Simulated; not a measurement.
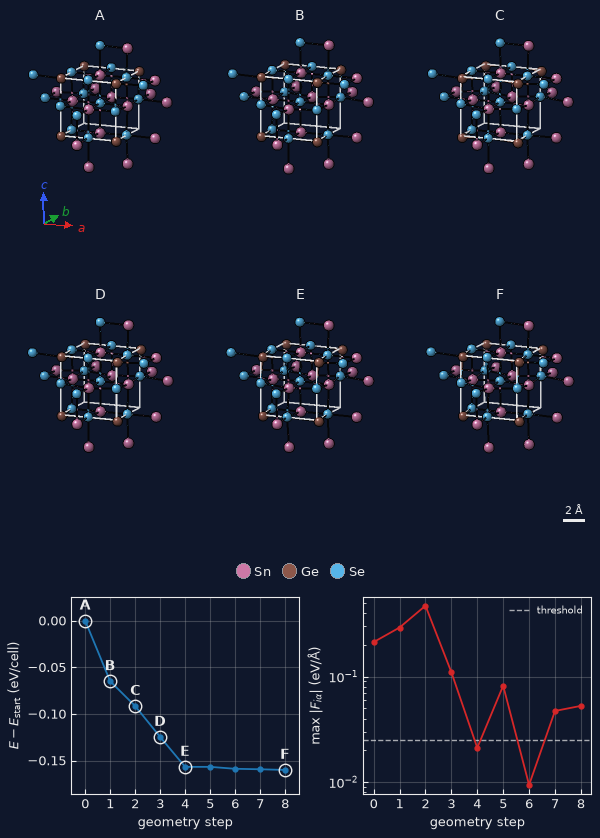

Frames of a relaxation of crystalline Sn₃GeSe₄ (a generated structure, set up in P1) (coarse preliminary run), marked on the history of the run. The picture is a ball-and-stick view of the cell of the calculation, seen slightly off an axis.

Method: DFT PBE, scalar-relativistic, plane waves, PAW. (plane-wave cutoff 420 eV; k-point mesh 4 × 4 × 4; occupations gaussian; smearing width 0.2 eV; no spin polarisation; cell and atoms relaxed; force threshold 0.025 eV/Å; at most 60 steps)

**What happens along the run?**

The run was cut off at its time limit before the relaxation converged, so the last structure is only a point on the way. The energy falls by 0.160 eV per cell of the calculation in 8 geometry steps. Largest force component: 0.21 eV/Å at the start, 0.053 eV/Å at the end. Pressure: 1.52 GPa at the start and −0.12 GPa at the end. The Ge atom moves most relative to the cell: 0.22 Å roughly along [2 1 −1]. By element the largest moves are Ge 0.22 Å, Se 0.19 Å, Sn 0.09 Å. The volume changes by +6.5 %, with a 5.929 → 6.042 Å (+1.9 %), b 5.957 → 6.060 Å (+1.7 %), c 5.891 → 6.055 Å (+2.8 %), β 90.2° → 90.5°, γ 90.0° → 89.6°. Near-neighbour distances that change, for instance: Ge–Se 2.988 → 3.393 Å, Ge–Se 2.950 → 2.674 Å, Se–Sn 2.926 → 3.148 Å, Se–Sn 2.990 → 3.175 Å. Bond angles that change, for instance: Se–Sn–Se 88.2° → 82.1°, Sn–Se–Ge 91.1° → 96.9°, Sn–Se–Ge 91.9° → 97.7°. The space group stays P1 (No. 1). The run took 4.5 min on 1 thread of Intel(R) Xeon(R) 6975P-C (Granite Rapids) (shared host), peak memory 0.72 GiB. From step 0 to 1: Sn and Se atoms move most (0.17 Å), volume +5.6 %, energy −65.0 meV per cell of the calculation. From step 1 to 2: the Ge atom moves most (0.16 Å), volume −0.7 %, energy −26.6 meV per cell of the calculation. From step 2 to 3: the Ge atom moves most (0.12 Å), volume −0.5 %, energy −33.2 meV per cell of the calculation. From step 3 to 4: the Ge atom moves most (0.14 Å), volume +0.6 %, energy −32.1 meV per cell of the calculation. From step 4 to 8: a Sn atom moves most (0.09 Å), volume +1.4 %, energy −3.3 meV per cell of the calculation.

```
step  E − E(0), meV/atom  largest force component, eV/Å  pressure, GPa  volume, Å³/atom
   0                0.00                         0.2127           1.52           26.010
   1               -8.12                         0.2923          -0.99           27.479
   2              -11.45                         0.4707           0.51           27.275
   3              -15.59                         0.1103          -0.05           27.149
   4              -19.60                         0.0211           0.07           27.315
   5              -19.60                         0.0820           0.08           27.390
   6              -19.86                         0.0094           0.02           27.437
   7              -19.92                         0.0473           0.10           27.522
   8              -20.01                         0.0528          -0.12           27.708
```
